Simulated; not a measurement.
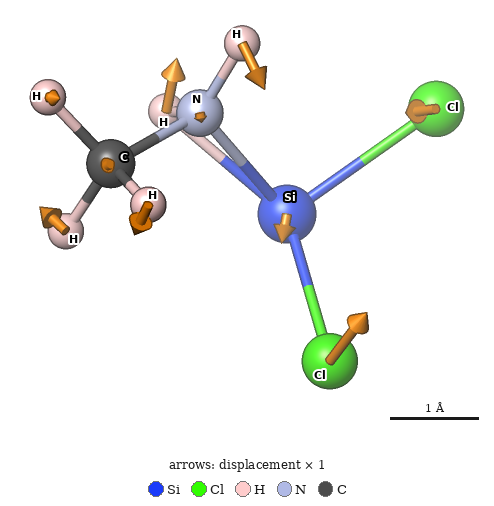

This is a relaxation of CH$_{5}$Cl$_{2}$NSi (started from a transition state, displaced along its imaginary mode). The starting structure is drawn; orange arrows show the displacements, at their true length. The two geometries are superimposed by the best rigid fit.

A ball-and-stick model, seen at a tilt.

All numbers below come from RKS PBE0-D4/def2-TZVP. Set-up: force threshold 0.005 eV/Å; at most 200 steps.

### What happened in the run?

The largest move after the best rigid fit is that of a Cl atom, 0.97 Å. Largest moves by element: Cl 0.97 Å, H 0.71 Å, Si 0.36 Å, C 0.18 Å, N 0.12 Å. Some distances before and after: H–Si 1.830 → 2.509 Å, N–Si 1.957 → 2.019 Å, Cl–Si 2.089 → 2.148 Å, H–N 1.052 → 1.017 Å. Among the angles between lasting bonds that change: Si–N–H 67.3° → 106.8°, H–N–H 124.4° → 106.9°, Cl–Si–N 104.8° → 89.4°. After 13 accepted moves (14 points after the start) the energy has fallen by 102.5 kJ/mol. Largest force component: 1.9 eV/Å at the start, 0.0037 eV/Å at the end. The line search rejected the trial step at point 8 of the run, counted from 0.

Timing: the PBE0-D4/def2-TZVP run behind this (10 atoms in its input) took 15 s (wall time) on 8 threads of AMD EPYC 9R45. The command was `dft run in.yaml --threads 8 --pin off --events-out ev --progress --plain --max-ram 19148MiB`. The host was shared, and the program was a development build.
